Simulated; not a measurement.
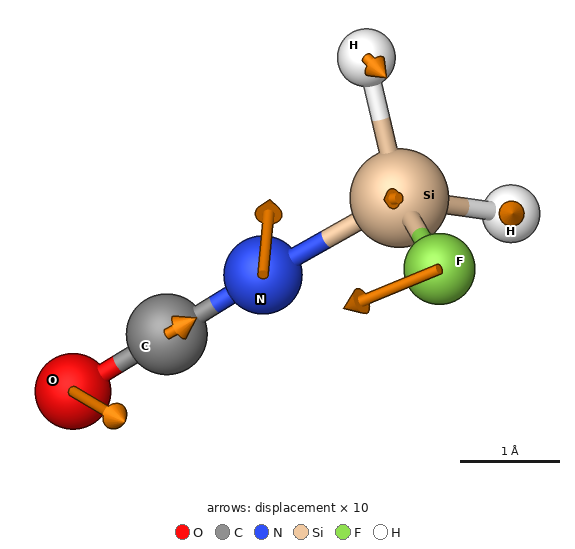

This is a relaxation of CH2FNOSi. The starting structure is drawn; orange arrows show the displacements, 10 times their true length. The two geometries are superimposed by the best rigid fit.

Style: ball-and-stick. Shown from a free direction.

The start comes from PBE-D4/def2-SVP.

These are results of RKS PBE0-D4/def2-TZVP, not measurements.

The input:
```yaml
crystal:
  periodic: [false, false, false]
  atoms:
    - {symbol: O, position_ang: [-0.539168, -2.993015, -0.473068]}
    - {symbol: C, position_ang: [-0.313052, -1.854905, -0.260545]}
    - {symbol: N, position_ang: [-0.074866, -0.690494, -0.029408]}
    - {symbol: Si, position_ang: [0.209923, 0.990708, 0.180713]}
    - {symbol: F, position_ang: [-0.411143, 1.795040, -1.096284]}
    - {symbol: H, position_ang: [-0.494789, 1.451944, 1.415328]}
    - {symbol: H, position_ang: [1.684296, 1.232822, 0.217564]}
basis:
  gaussian: {orbitals: def2-TZVP}
hamiltonian: {xc: pbe0, dispersion: d4}
relax: {f_tol: 0.005, max_steps: 150}
```

Describe the change and its energy.

Answer. The energy falls by 7.81 kJ/mol in 12 accepted moves (15 points after the start). The largest force component goes from 1.7 to 0.0015 eV/Å. The line search rejected the trial steps at points 7, 9, 11 of the run, counted from 0. The atom that moves furthest after the best rigid fit is F5 (0.12 Å). By element the largest moves are F 0.12 Å, O 0.12 Å, N 0.12 Å, C 0.04 Å, H 0.04 Å, Si 0.02 Å. Near-neighbour distances that change, for instance: Si4–F5 1.632 → 1.591 Å, N3–Si4 1.718 → 1.694 Å, Si4–H6 1.495 → 1.475 Å, O1–C2 1.180 → 1.162 Å. Bond angles that change, for instance: C2–N3–Si4 175.6° → 166.0°. The run took of the order of 90 core-seconds on a shared host.
